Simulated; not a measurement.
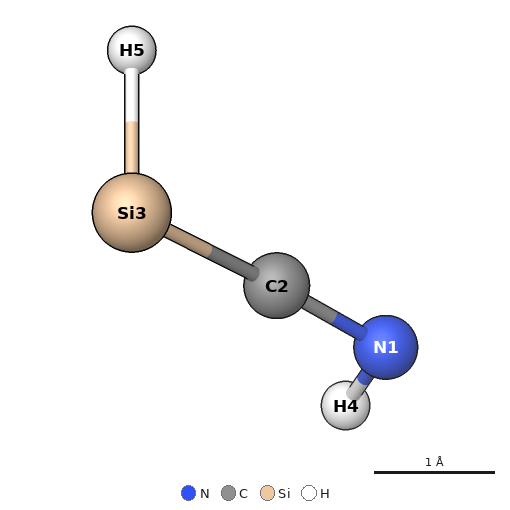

The view is orthographic, and the bar gives the scale. Charge −1, singlet. The geometry was computed by an optimisation with PBE0-D4/def2-TZVPD. No frequency run is at hand to confirm it as a minimum.

Write Cartesian coordinates in Å in the frame of the picture: x to the right, y up, z towards the viewer, origin at the mean of the atomic positions.

```xyz
5
CH2NSi
N    1.10  -0.73  -0.53
C    0.19  -0.21   0.14
Si  -1.03   0.40   1.24
H    0.77  -1.22  -1.37
H   -1.03   1.76   0.52
```

Time and hardware: the PBE0-D4/def2-TZVPD run behind this (5 atoms in its input) took 21 s of wall time on 2 threads of Arm Neoverse V2. The host was shared, so the time is rough. The program was a development build.
